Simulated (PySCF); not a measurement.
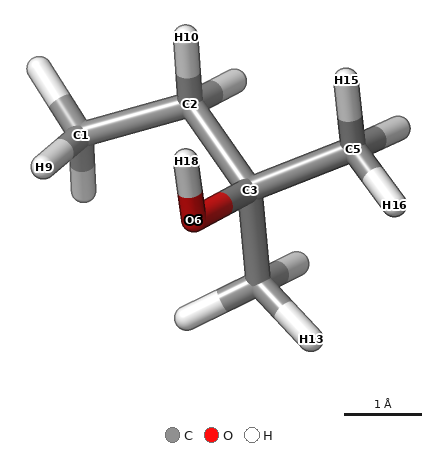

Starting structure of C5H12O. The picture is a stick view, seen at a tilt.

The start comes from GFN2-xTB. Its atoms were then displaced at random by about 0.01 Å.

Theory: PBE0-D3(BJ)/def2-TZVP geometry optimisation, gas phase (PySCF).

```xyz
18

C     1.8648   -0.9171    0.3512
C     0.6166   -0.1521    0.8714
C    -0.3486    0.3358   -0.2486
C    -0.8417   -0.8262   -1.0660
C    -1.4921    1.1084    0.3866
O     0.3646    1.1780   -1.1547
H     1.5785   -1.8677   -0.0464
H     2.5823   -1.0338    1.1413
H     2.3142   -0.3135   -0.4288
H     0.9544    0.7254    1.4491
H     0.0558   -0.7914    1.5670
H    -0.0658   -1.2877   -1.6219
H    -1.6444   -0.4510   -1.7763
H    -1.3497   -1.5664   -0.4067
H    -1.1192    1.9399    0.9875
H    -2.1414    1.5211   -0.3727
H    -2.0674    0.4765    1.0446
H     0.7117    1.9338   -0.6623
```

Where does the relaxation end?

The atom that moves furthest after the best rigid fit is H13 (0.068 Å). Largest moves by element: H 0.068 Å, C 0.028 Å, O 0.018 Å. Among the contacts that change: C4–H13 1.136 → 1.091 Å, C1–C2 1.554 → 1.518 Å, C4–H12 1.060 → 1.090 Å, C2–C3 1.557 → 1.533 Å. Bond angles that change, for instance: H7–C1–H8 110.8° → 107.4°, C2–C1–H9 107.5° → 110.7°, H13–C4–H14 105.5° → 108.6°. After 8 geometry steps the energy has fallen by 0.128 eV. The run took 5.4 min on 2 threads of AMD EPYC, with other jobs on the host.

The structure at the end:

```xyz
18

C     1.8391   -0.9070    0.3536
C     0.6314   -0.1387    0.8590
C    -0.3341    0.3379   -0.2315
C    -0.8604   -0.8140   -1.0675
C    -1.4874    1.1012    0.4047
O     0.3489    1.1873   -1.1524
H     1.5576   -1.8796   -0.0550
H     2.5513   -1.0859    1.1619
H     2.3502   -0.3489   -0.4333
H     0.9669    0.7484    1.4117
H     0.0718   -0.7454    1.5791
H    -0.0482   -1.2989   -1.6099
H    -1.5809   -0.4441   -1.7992
H    -1.3536   -1.5560   -0.4361
H    -1.1145    1.9490    0.9885
H    -2.1574    1.4840   -0.3675
H    -2.0618    0.4613    1.0787
H     0.6539    1.9615   -0.6704
```

The end point in the same view:

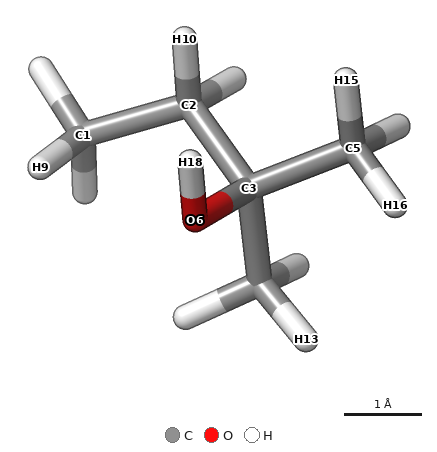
